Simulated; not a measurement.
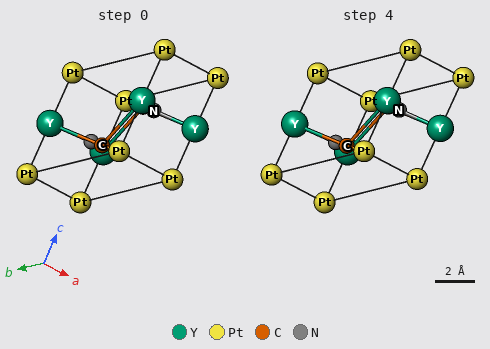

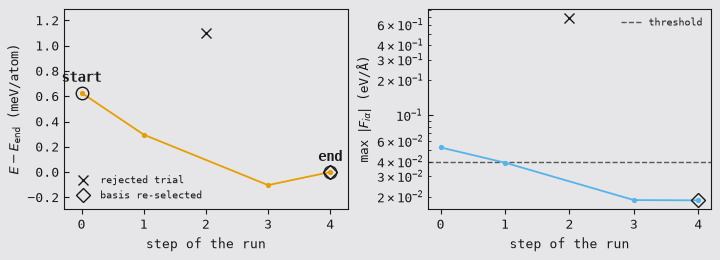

First and last geometry of a relaxation of solid YPtC2N2 (a generated structure, set up in P-1) (coarse preliminary run), with the history of the run. Style: ball-and-stick. Shown: the cell of the calculation, from a free direction.

All numbers below come from DFT PBE, scalar-relativistic, plane waves, PAW.

The input:
```yaml
crystal:
  lattice:
    - [3.622733081, 0.0, 0.0]
    - [-1.740032621, 5.4769207368, 0.0]
    - [-0.1010278766, -3.0120601964, 4.9853199497]
  atoms:
    - { symbol: "Y", position: [0.0, 0.0, 0.5] }
    - { symbol: Pt, position: [0.0, 0.0, 0.0] }
    - { symbol: C, position: [0.7943124985, 0.5915682619, 0.7924966149] }
    - { symbol: C, position: [0.2056875015, 0.4084317381, 0.2075033851] }
    - { symbol: "N", position: [0.6648406561, 0.3351812846, 0.6620290319] }
    - { symbol: "N", position: [0.3351593439, 0.6648187154, 0.3379709681] }
basis:
  ecutwfc: 420
kpoints:
  mp_grid: { grid: [6, 4, 4] }
hamiltonian:
  xc: pbe
scf:
  occupations: { method: gaussian, width: 0.1 }
  lower_state_search: "off"
output:
  forces: true
  stress: true
  eigenvalues: true
relax:
  adjacent_minimum: "off"
  f_tol: 0.04
  max_steps: 70
  cell: { stress_tol: 0.4 }
```

Launched with:
```bash
dft run input.yaml --threads 1 --pin off --max-ram 2560MiB --backend cpu --events-out ev --progress --plain --runs-dir out
```

### Did the run converge, and what did it change?

It converged. The largest moves relative to the cell, 0.036 Å, are those of N5 and N6. N6 goes roughly along [−1 0 −3]. By element the largest moves are N 0.036 Å, C 0.020 Å. Y and Pt stay in place. Cell: a 3.623 → 3.599 Å (−0.7 %), b 5.747 → 5.790 Å (+0.7 %), c 5.825 → 5.830 Å (+0.1 %), α 119.2° → 119.7°, β 91.0° → 90.4°, γ 107.6° → 107.8°. Volume −0.4 %. Some distances before and after: Y1–C3 3.443 → 3.479 Å, Y1–Y1 3.623 → 3.599 Å, Y1–N5 2.400 → 2.395 Å. The space group, which depends on the tolerance, stays P-1 (No. 2). Over 2 accepted moves (4 points after the start) the energy falls by 0.6 meV per atom. The largest force component goes from 0.053 to 0.019 eV/Å. The pressure goes from −0.01 to 0.06 GPa. The line search rejected the trial step at point 2 of the run, counted from 0. At 1 point the geometry stayed and the basis and grid were re-selected for the new cell (energy shift of 0.1 meV per atom at most each time). Cost: 30 s on 1 thread of AMD EPYC 7R13 Processor (Zen 3), with other jobs on the host, peak memory 0.5 GiB.
